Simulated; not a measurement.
# 1T-GeF₂ monolayer from above and from the side

1T-GeF₂ monolayer; a = 3.564 Å in the plane. The picture shows the structure after relaxing cell and atoms with r²SCAN with D4 dispersion.

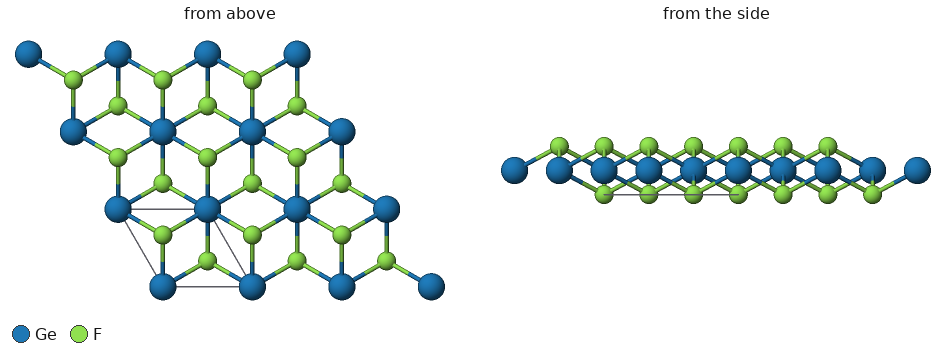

From bottom to top the planes hold F, Ge, F, and the layer measures 1.92 Å from the lowest to the highest nuclei. Around each Ge lie six F, 2.27 Å away. Each F has three Ge neighbours, 2.27 Å away.

Run time: 2.4 min on 4 threads of Arm Neoverse V1, shared host (cell relaxation, r2SCAN-D4, GeF2, 3 atoms, k-mesh 18×18×1, cutoff 500 eV).
